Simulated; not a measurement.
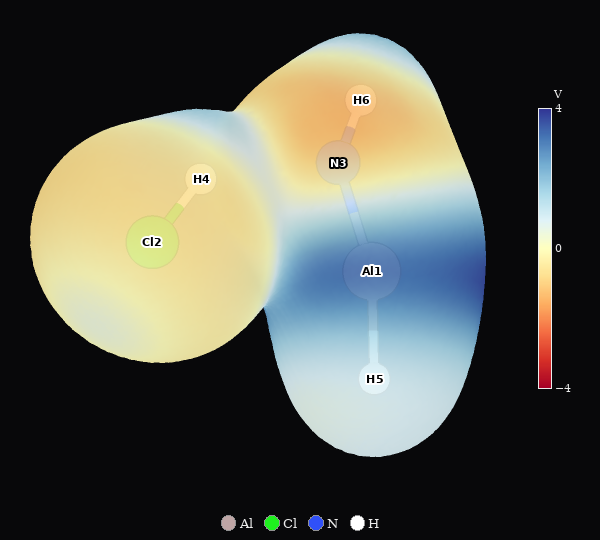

*AlH2N···HCl. The electrostatic potential painted on the density surface at 0.004 e/bohr³, seen at a tilt; red is negative and blue positive.*

Theory: RKS PBE-D4/def2-mTZVP.

```yaml
atoms:
  - { symbol: Al, position_ang: [-0.9393, 0.4475, 0.7551] }
  - { symbol: Cl, position_ang: [0.2343, -1.5795, -1.8830] }
  - { symbol: N, position_ang: [0.7012, 0.7187, 0.6327] }
  - { symbol: H, position_ang: [0.9405, -0.7351, -1.1440] }
  - { symbol: H, position_ang: [-2.3871, -0.1834, 0.6923] }
  - { symbol: H, position_ang: [1.4504, 1.3318, 0.9469] }
```

Describe the electrostatic potential map.

The most negative region (about −1.6 V, or −37 kcal/mol for a unit charge) lies over N3, the most positive (about +3.8 V, or +88 kcal/mol for a unit charge) over Al1. Cl2 shows a σ-hole: about +0.5 V, or +12 kcal/mol for a unit charge at the tip opposite its bond, against about −0.6 V, or −14 kcal/mol for a unit charge on its flanks. N3 is a likely acceptor of a hydrogen bond.

Time and hardware: the PBE-D4/def2-mTZVP relaxation behind this (6 atoms in its input) took 7 s on 2 threads of Intel Xeon 6975P-C (Granite Rapids), with a peak memory of 0.16 GiB. The host was shared with other jobs. The program was a development build.
